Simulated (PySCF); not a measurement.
SiH₄ (charge +1): geometry relaxation (part 1 of 2)

SiH₄, charge +1, multiplicity 2, computed with HF/6-31G*, UHF (PySCF 2.14.0).

The atoms were displaced at random from an optimised geometry. The geometry is that of the parent species in another charge or spin state. Figures and captions count atoms from 1; the log counts them from 0 in places.

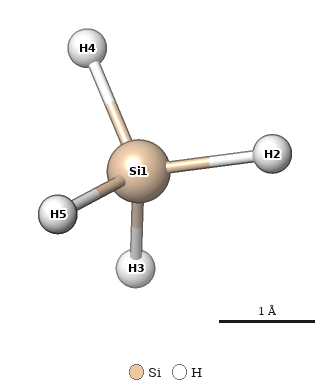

Figure 1. The input geometry (ball-and-stick view, seen at a tilt; atoms are numbered from 1 in the order of the input). Bond lengths as drawn: H–Si 1.48 to 1.51 Å.

Input (run.py):
```python
import numpy
from pyscf import gto, symm
from pyscf.hessian import thermo
from pyscf.geomopt.geometric_solver import kernel as optimise

molecule = gto.Mole()
molecule.atom = '''
Si   0.014323  -0.008904   0.008062
H    1.006722  -0.703548   0.891576
H   -1.320772   0.034528   0.677641
H   -0.131191  -0.743671  -1.299666
H    0.476593   1.374416  -0.254862
'''
molecule.verbose = 3
molecule.max_memory = 1860
molecule.spin = 1
molecule.basis = '6-31g*'
molecule.charge = 1
molecule.build()

mf = molecule.UHF()
mf.conv_tol = 1e-10
mf = mf.newton()
converged, mol_eq = optimise(mf, maxsteps=80)
print('converged:', converged)
print(mol_eq.tostring())

mf.reset(mol_eq)
molecule = mol_eq
mf.kernel()
energy = mf.e_tot
print('E = %.10f Eh' % energy)
hess = mf.Hessian().kernel()
modes = thermo.harmonic_analysis(molecule, hess)
print('frequencies (1/cm)', numpy.round(modes['freq_wavenumber'], 1))
symm.geom.TOLERANCE = 1e-3  # for the symmetry number
th = thermo.thermo(mf, modes['freq_au'], 298.15, 101325)
thermo.dump_thermo(molecule, th)
```

Run on 1 thread of Arm Neoverse V1, 24 GiB of memory available, shared host.

Command:
```bash
OMP_NUM_THREADS=1 python run.py
```

The program's output:
```
#|     Arguments passed to driver run_optimizer():      |#
customengine              <pyscf.geomopt.geometric_solver.PySCFEngine object>
maxiter                   80
----------------------------------------------------------
Custom engine selected.
Bonds will be generated from interatomic distances less than 1.20 times sum of covalent radii
15 internal coordinates being used (instead of 15 Cartesians)
Internal coordinate system (atoms numbered from 1):
Distance 1-2
Distance 1-3
Distance 1-4
Distance 1-5
Angle 2-1-3
Angle 2-1-4
Angle 2-1-5
Angle 3-1-4
Angle 3-1-5
Angle 4-1-5
Translation-X 1-5
Translation-Y 1-5
Translation-Z 1-5
Rotation-A 1-5
Rotation-B 1-5
Rotation-C 1-5
<class 'geometric.internal.Distance'> : 4
<class 'geometric.internal.Angle'> : 6
<class 'geometric.internal.TranslationX'> : 1
<class 'geometric.internal.TranslationY'> : 1
<class 'geometric.internal.TranslationZ'> : 1
<class 'geometric.internal.RotationA'> : 1
<class 'geometric.internal.RotationB'> : 1
<class 'geometric.internal.RotationC'> : 1
> ===== Optimization Info: ====
> Job type: Energy minimization
> Maximum number of optimization cycles: 80
> Initial / maximum trust radius (Angstrom): 0.100 / 0.300
> Convergence Criteria:
> Will converge when all 5 criteria are reached:
>  |Delta-E| < 1.00e-06
>  RMS-Grad  < 3.00e-04
>  Max-Grad  < 4.50e-04
>  RMS-Disp  < 1.20e-03
>  Max-Disp  < 1.80e-03
> === End Optimization Info ===

Geometry optimization cycle 1
Cartesian coordinates (Angstrom)
 Atom        New coordinates             dX        dY        dZ
  Si   0.014323  -0.008904   0.008062    0.000000  0.000000  0.000000
   H   1.006722  -0.703548   0.891576    0.000000  0.000000 -0.000000
   H  -1.320772   0.034528   0.677641    0.000000  0.000000  0.000000
   H  -0.131191  -0.743671  -1.299666    0.000000  0.000000  0.000000
   H   0.476593   1.374416  -0.254862    0.000000  0.000000  0.000000

WARN: Mole.unit (angstrom) is changed to Bohr

WARN: HOMO -0.39491843255538 >= LUMO -0.39491843255538

converged SCF energy = -290.783465763424  <S^2> = 0.75965755  2S+1 = 2.0096343
--------------- SecondOrderUHF_Scanner gradients ---------------
         x                y                z
0 Si    -0.0156407249    -0.0616695672    -0.1174623968
1 H     0.0061018247     0.0080688226     0.0225683503
2 H     0.0005360177     0.0122958318     0.0210888997
3 H     0.0077018648     0.0308659899     0.0543328860
4 H     0.0013010177     0.0104389229     0.0194722608
----------------------------------------------
cycle 1: E = -290.783465763  dE = -290.783  norm(grad) = 0.15332
Step    0 : Gradient = 6.857e-02/1.336e-01 (rms/max) Energy = -290.7834657634
Hessian Eigenvalues: 5.00000e-02 5.00000e-02 5.00000e-02 ... 1.68919e-01 1.71189e-01 1.76779e-01

Geometry optimization cycle 2
Cartesian coordinates (Angstrom)
 Atom        New coordinates             dX        dY        dZ
  Si   0.032055   0.075368   0.155812    0.017732  0.084272  0.147750
   H   1.022601  -0.753698   0.850149    0.015879 -0.050150 -0.041427
   H  -1.360655  -0.012095   0.624118   -0.039883 -0.046623 -0.053523
   H  -0.140340  -0.738791  -1.282041   -0.009149  0.004880  0.017625
   H   0.492015   1.382037  -0.325286    0.015422  0.007621 -0.070424
converged SCF energy = -290.817503096397  <S^2> = 0.75418407  2S+1 = 2.0041797
--------------- SecondOrderUHF_Scanner gradients ---------------
         x                y                z
0 Si    -0.0041066464    -0.0276294812    -0.0493165862
1 H     0.0023211413     0.0035124759     0.0088734093
2 H    -0.0027143781     0.0044371588     0.0091878781
3 H     0.0030156491     0.0135278210     0.0238464224
4 H     0.0014842341     0.0061520255     0.0074088765
----------------------------------------------
cycle 2: E = -290.817503096  dE = -0.0340373  norm(grad) = 0.0653912
Step    1 : Displace = 9.595e-02/1.710e-01 (rms/max) Trust = 1.000e-01 (=) Grad = 2.924e-02/5.668e-02 (rms/max) E (change) = -290.8175030964 (-3.404e-02) Quality = 1.198
Hessian Eigenvalues: 5.00000e-02 5.00000e-02 5.00000e-02 ... 1.70185e-01 1.71358e-01 1.76722e-01

Geometry optimization cycle 3
Cartesian coordinates (Angstrom)
 Atom        New coordinates             dX        dY        dZ
  Si   0.045623   0.180958   0.339554    0.013568  0.105590  0.183742
   H   1.018887  -0.810627   0.766699   -0.003714 -0.056929 -0.083450
   H  -1.369568  -0.065251   0.532310   -0.008913 -0.053156 -0.091808
   H  -0.133999  -0.690939  -1.197388    0.006341  0.047852  0.084653
   H   0.484733   1.338680  -0.418423   -0.007282 -0.043357 -0.093137
converged SCF energy = -290.823777856283  <S^2> = 0.75363274  2S+1 = 2.0036294
--------------- SecondOrderUHF_Scanner gradients ---------------
         x                y                z
0 Si    -0.0021373642     0.0028120836     0.0041085472
1 H    -0.0011397801    -0.0026330134    -0.0065214351
2 H     0.0028757638    -0.0032259746    -0.0070474620
3 H     0.0013367412     0.0083509217     0.0146407747
4 H    -0.0009353606    -0.0053040172    -0.0051804248
----------------------------------------------
cycle 3: E = -290.823777856  dE = -0.00627476  norm(grad) = 0.0221401
Step    2 : Displace = 1.317e-01/2.124e-01 (rms/max) Trust = 1.414e-01 (+) Grad = 9.901e-03/1.691e-02 (rms/max) E (change) = -290.8237778563 (-6.275e-03) Quality = 0.587
Hessian Eigenvalues: 5.00000e-02 5.00000e-02 5.00000e-02 ... 1.71209e-01 1.76718e-01 3.27660e-01

Geometry optimization cycle 4
Cartesian coordinates (Angstrom)
 Atom        New coordinates             dX        dY        dZ
  Si   0.040234   0.130977   0.252905   -0.005389 -0.049981 -0.086649
   H   1.021630  -0.770662   0.833259    0.002743  0.039965  0.066560
   H  -1.360986  -0.023130   0.604671    0.008583  0.042121  0.072361
   H  -0.143784  -0.760697  -1.320253   -0.009785 -0.069758 -0.122865
   H   0.488581   1.376333  -0.347830    0.003848  0.037653  0.070593
converged SCF energy = -290.827400067781  <S^2> = 0.75245703  2S+1 = 2.0024555
--------------- SecondOrderUHF_Scanner gradients ---------------
         x                y                z
0 Si    -0.0019585507    -0.0090762430    -0.0157953696
1 H    -0.0004635520     0.0019408045     0.0019047907
2 H     0.0017016668     0.0013189447     0.0015976218
3 H     0.0008716020     0.0054940521     0.0096357325
4 H    -0.0001511662     0.0003224417     0.0026572246
----------------------------------------------
cycle 4: E = -290.827400068  dE = -0.00362221  norm(grad) = 0.0219428
Step    3 : Displace = 9.963e-02/1.416e-01 (rms/max) Trust = 1.414e-01 (=) Grad = 9.813e-03/1.832e-02 (rms/max) E (change) = -290.8274000678 (-3.622e-03) Quality = 0.677
Hessian Eigenvalues: 5.00000e-02 5.00000e-02 5.00000e-02 ... 1.70856e-01 1.76578e-01 4.21470e-01

Geometry optimization cycle 5
Cartesian coordinates (Angstrom)
 Atom        New coordinates             dX        dY        dZ
  Si   0.041938   0.144694   0.276569    0.001704  0.013717  0.023664
   H   1.023422  -0.773930   0.833863    0.001792 -0.003268  0.000603
   H  -1.365780  -0.021182   0.609945   -0.004794  0.001948  0.005275
   H  -0.142815  -0.776936  -1.348440    0.000969 -0.016239 -0.028186
   H   0.488910   1.380175  -0.349186    0.000329  0.003842 -0.001356
converged SCF energy = -290.828739558766  <S^2> = 0.75205712  2S+1 = 2.0020561
--------------- SecondOrderUHF_Scanner gradients ---------------
         x                y                z
0 Si    -0.0005302319    -0.0057559729    -0.0102494523
1 H     0.0001332673     0.0006831972     0.0013518721
2 H    -0.0001771191     0.0005593311     0.0010636586
3 H     0.0005153824     0.0037928724     0.0066327100
4 H     0.0000587013     0.0007205722     0.0012012116
----------------------------------------------
cycle 5: E = -290.828739559  dE = -0.00133949  norm(grad) = 0.0142429
Step    4 : Displace = 1.947e-02/3.254e-02 (rms/max) Trust = 1.414e-01 (=) Grad = 6.370e-03/1.177e-02 (rms/max) E (change) = -290.8287395588 (-1.339e-03) Quality = 1.642
Hessian Eigenvalues: 3.50488e-02 5.00000e-02 5.00000e-02 ... 1.74307e-01 1.79155e-01 3.79284e-01

Geometry optimization cycle 6
Cartesian coordinates (Angstrom)
 Atom        New coordinates             dX        dY        dZ
  Si   0.043103   0.171703   0.323689    0.001165  0.027009  0.047120
   H   1.020134  -0.774349   0.833432   -0.003288 -0.000419 -0.000431
   H  -1.364656  -0.013215   0.622717    0.001125  0.007967  0.012771
   H  -0.138895  -0.813862  -1.411720    0.003919 -0.036926 -0.063280
   H   0.485989   1.382544  -0.345367   -0.002921  0.002370  0.003819
converged SCF energy = -290.830110824513  <S^2> = 0.75136043  2S+1 = 2.00136
--------------- SecondOrderUHF_Scanner gradients ---------------
         x                y                z
0 Si    -0.0005632688    -0.0009480412    -0.0012722880
1 H    -0.0006414514     0.0002110466    -0.0006888683
2 H     0.0013676059    -0.0001388998    -0.0009024315
3 H     0.0002063014     0.0017379316     0.0030318336
4 H    -0.0003691870    -0.0008620372    -0.0001682458
----------------------------------------------
cycle 6: E = -290.830110825  dE = -0.00137127  norm(grad) = 0.0044308
Step    5 : Displace = 4.148e-02/7.333e-02 (rms/max) Trust = 2.000e-01 (+) Grad = 1.982e-03/3.501e-03 (rms/max) E (change) = -290.8301108245 (-1.371e-03) Quality = 1.245
Hessian Eigenvalues: 2.14541e-02 5.00000e-02 5.00000e-02 ... 1.74938e-01 1.81169e-01 4.29602e-01

Geometry optimization cycle 7
Cartesian coordinates (Angstrom)
 Atom        New coordinates             dX        dY        dZ
  Si   0.043074   0.181441   0.340155   -0.000029  0.009738  0.016466
   H   1.021498  -0.771234   0.841219    0.001364  0.003115  0.007787
   H  -1.368555  -0.004108   0.640164   -0.003900  0.009106  0.017447
   H  -0.137125  -0.843309  -1.462580    0.001771 -0.029447 -0.050860
   H   0.486783   1.390032  -0.336207    0.000793  0.007487  0.009160
converged SCF energy = -290.830486232717  <S^2> = 0.75102155  2S+1 = 2.0010213
--------------- SecondOrderUHF_Scanner gradients ---------------
         x                y                z
0 Si     0.0002798517    -0.0000059768    -0.0003699001
1 H     0.0001310564    -0.0004941472    -0.0003359514
2 H    -0.0005164996    -0.0003281114    -0.0003827504
3 H     0.0001519004     0.0009421788     0.0016451621
4 H    -0.0000463089    -0.0001139435    -0.0005565602
----------------------------------------------
cycle 7: E = -290.830486233  dE = -0.000375408  norm(grad) = 0.00224779
Step    6 : Displace = 2.979e-02/5.878e-02 (rms/max) Trust = 2.828e-01 (+) Grad = 1.005e-03/1.902e-03 (rms/max) E (change) = -290.8304862327 (-3.754e-04) Quality = 1.463
Hessian Eigenvalues: 1.05677e-02 5.00000e-02 5.00000e-02 ... 1.75739e-01 1.96692e-01 4.02215e-01

Geometry optimization cycle 8
Cartesian coordinates (Angstrom)
 Atom        New coordinates             dX        dY        dZ
  Si   0.042183   0.189903   0.355130   -0.000891  0.008462  0.014975
   H   1.019832  -0.763100   0.852229   -0.001666  0.008134  0.011010
   H  -1.365996   0.007872   0.660510    0.002560  0.011981  0.020346
   H  -0.136845  -0.879191  -1.524461    0.000280 -0.035882 -0.061881
   H   0.486500   1.397337  -0.320657   -0.000282  0.007305  0.015550
converged SCF energy = -290.830692290898  <S^2> = 0.75070582  2S+1 = 2.0007057
--------------- SecondOrderUHF_Scanner gradients ---------------
         x                y                z
0 Si    -0.0003919605    -0.0003089506    -0.0001835745
1 H    -0.0002549011     0.0001637866    -0.0002376672
2 H     0.0006020669     0.0000626448    -0.0001490129
3 H     0.0001210156     0.0003155495     0.0005610424
4 H    -0.0000762210    -0.0002330303     0.0000092122
----------------------------------------------
cycle 8: E = -290.830692291  dE = -0.000206058  norm(grad) = 0.00114406
Step    7 : Displace = 3.595e-02/7.152e-02 (rms/max) Trust = 3.000e-01 (+) Grad = 5.116e-04/6.550e-04 (rms/max) E (change) = -290.8306922909 (-2.061e-04) Quality = 1.269
Hessian Eigenvalues: 6.99741e-03 5.00000e-02 5.00000e-02 ... 1.75920e-01 2.02561e-01 4.03560e-01

Geometry optimization cycle 9
Cartesian coordinates (Angstrom)
 Atom        New coordinates             dX        dY        dZ
  Si   0.042609   0.195160   0.363999    0.000426  0.005257  0.008869
   H   1.020876  -0.760003   0.858550    0.001043  0.003097  0.006321
   H  -1.367134   0.013109   0.670086   -0.001139  0.005237  0.009576
   H  -0.137826  -0.897372  -1.556115   -0.000981 -0.018181 -0.031654
   H   0.487151   1.401927  -0.313769    0.000650  0.004590  0.006888
converged SCF energy = -290.830728841353  <S^2> = 0.75058053  2S+1 = 2.0005804
--------------- SecondOrderUHF_Scanner gradients ---------------
         x                y                z
0 Si    -0.0000581423    -0.0000390004    -0.0002867512
1 H     0.0000799779    -0.0000848928    -0.0000035499
2 H    -0.0001436754     0.0000312315     0.0001281630
3 H     0.0001031410     0.0000871701     0.0001649341
4 H     0.0000186988     0.0000054916    -0.0000027960
----------------------------------------------
cycle 9: E = -290.830728841  dE = -3.65505e-05  norm(grad) = 0.000429668
Step    8 : Displace = 1.833e-02/3.652e-02 (rms/max) Trust = 3.000e-01 (=) Grad = 1.922e-04/2.952e-04 (rms/max) E (change) = -290.8307288414 (-3.655e-05) Quality = 1.242
Hessian Eigenvalues: 4.82565e-03 5.00000e-02 5.00000e-02 ... 1.76300e-01 2.14074e-01 4.08768e-01

Geometry optimization cycle 10
Cartesian coordinates (Angstrom)
 Atom        New coordinates             dX        dY        dZ
  Si   0.043161   0.197691   0.368621    0.000552  0.002532  0.004622
   H   1.020983  -0.758176   0.861580    0.000108  0.001827  0.003031
   H  -1.366334   0.014675   0.672761    0.000800  0.001566  0.002675
   H  -0.139574  -0.905042  -1.569575   -0.001748 -0.007670 -0.013460
   H   0.487439   1.403672  -0.310637    0.000289  0.001745  0.003132
converged SCF energy = -290.830733705513  <S^2> = 0.75053095  2S+1 = 2.0005309
--------------- SecondOrderUHF_Scanner gradients ---------------
         x                y                z
0 Si    -0.0001347194    -0.0000673212    -0.0000191490
1 H    -0.0000279862     0.0000057335    -0.0000601287
2 H     0.0000692617     0.0000510027     0.0000655455
3 H     0.0000838291     0.0000082737     0.0000265613
4 H     0.0000096148     0.0000023113    -0.0000128292
----------------------------------------------
cycle 10: E = -290.830733706  dE = -4.86416e-06  norm(grad) = 0.000217343
Step    9 : Displace = 7.833e-03/1.559e-02 (rms/max) Trust = 3.000e-01 (=) Grad = 9.720e-05/1.518e-04 (rms/max) E (change) = -290.8307337055 (-4.864e-06) Quality = 1.170
Hessian Eigenvalues: 4.13124e-03 5.00000e-02 5.00000e-02 ... 1.77167e-01 2.18996e-01 4.07252e-01
```

Run time: the PySCF run behind this (5 atoms in its input) took 7.2 s of wall time on one thread of Arm Neoverse V1. The machine was shared, so the time is rough.
